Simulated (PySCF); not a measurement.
# C2H6BClO2: what the fields show

```yaml
atoms:
  - { symbol: O, position_ang: [-0.9473, 1.3217, 0.5891] }
  - { symbol: B, position_ang: [-1.0233, 0.0993, 0.0135] }
  - { symbol: O, position_ang: [-2.1843, -0.5099, -0.3141] }
  - { symbol: C, position_ang: [0.3367, -0.6837, -0.3047] }
  - { symbol: C, position_ang: [1.5774, 0.0958, 0.0873] }
  - { symbol: Cl, position_ang: [3.0617, -0.8263, -0.2855] }
  - { symbol: H, position_ang: [-1.7690, 1.7791, 0.7748] }
  - { symbol: H, position_ang: [-3.0026, -0.0469, -0.1289] }
  - { symbol: H, position_ang: [0.3766, -0.9193, -1.3695] }
  - { symbol: H, position_ang: [0.3310, -1.6426, 0.2163] }
  - { symbol: H, position_ang: [1.5973, 0.2987, 1.1566] }
  - { symbol: H, position_ang: [1.6470, 1.0336, -0.4611] }
```

Geometry: GFN2-xTB.

These are results of PySCF 2.14.0, B3LYP/pcSseg-1, SCF density, in a dichloromethane solvent model, non-relativistic, not measurements.

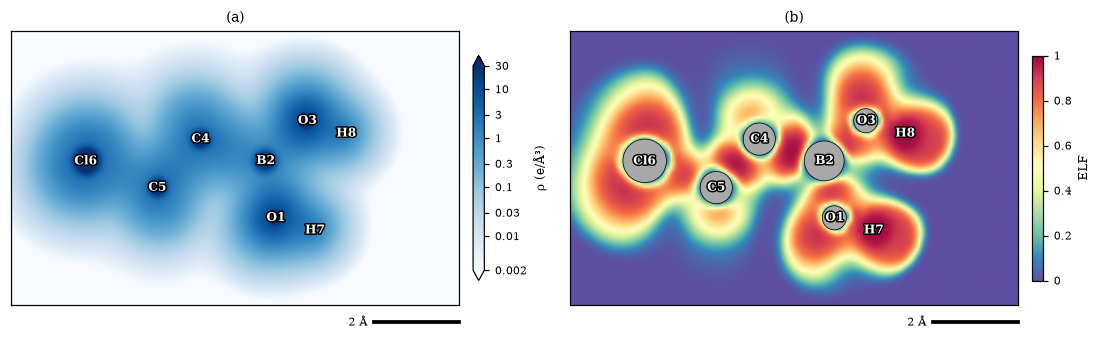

Figure 1. (a) electron density; (b) electron localisation function on the plane of atoms O1, B2 and O3. Grey discs cover the atomic cores in the ELF map.

Question: What does the map show?

Answer: The section cuts through O, B, C, Cl and H sites.
B–O (1.35 Å): ρ at the midpoint is about 2.2 e/Å³; the ELF peaks at about 0.90 between the atoms; a polar covalent bond.
C–C (1.52 Å): the density is about 1.7 e/Å³ at the midpoint; the ELF peaks at about 0.95 between the atoms; a covalent bond.
C–B (1.60 Å): the density is about 1.4 e/Å³ at the midpoint; the ELF peaks at about 1 between the atoms: a covalent bond.
C–Cl (1.79 Å): ρ at the midpoint is about 1.3 e/Å³; the ELF peaks at about 0.90 between the atoms: a covalent bond.
O–H (0.96 Å): ρ is about 3.7 e/Å³ halfway; the ELF climbs to about 1 towards the hydrogen, as it does in any bond to H; an ordinary covalent bond to hydrogen.
The ELF also peaks beside O1, Cl6 and O3, away from the bonds: lone-pair regions.

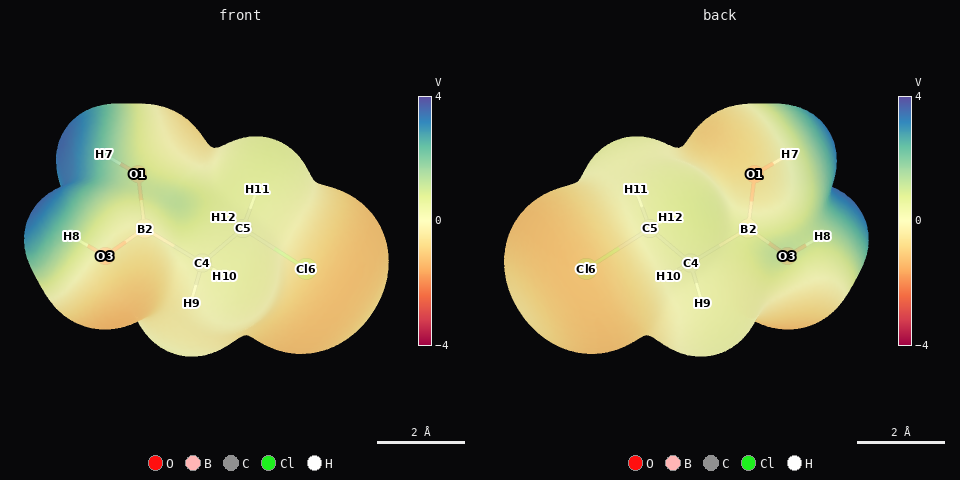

Figure 2. The electrostatic potential painted on the density surface at 0.002 e/bohr³, seen from the front and from behind; the colour scale runs from red (negative) to blue (positive).

Question: Where is the surface potential most negative and most positive?

Answer: The most negative region (about −1.3 V) lies over O3, the most positive (about +3.5 V) over H7 and H8. O3 is the likeliest acceptor of a hydrogen bond.

The B3LYP/pcSseg-1 NMR shielding run behind this (12 atoms in its input) needed 27 s on one thread of Arm Neoverse N1, with a peak memory of 0.69 GiB. The host was shared with other jobs, which can slow a run.
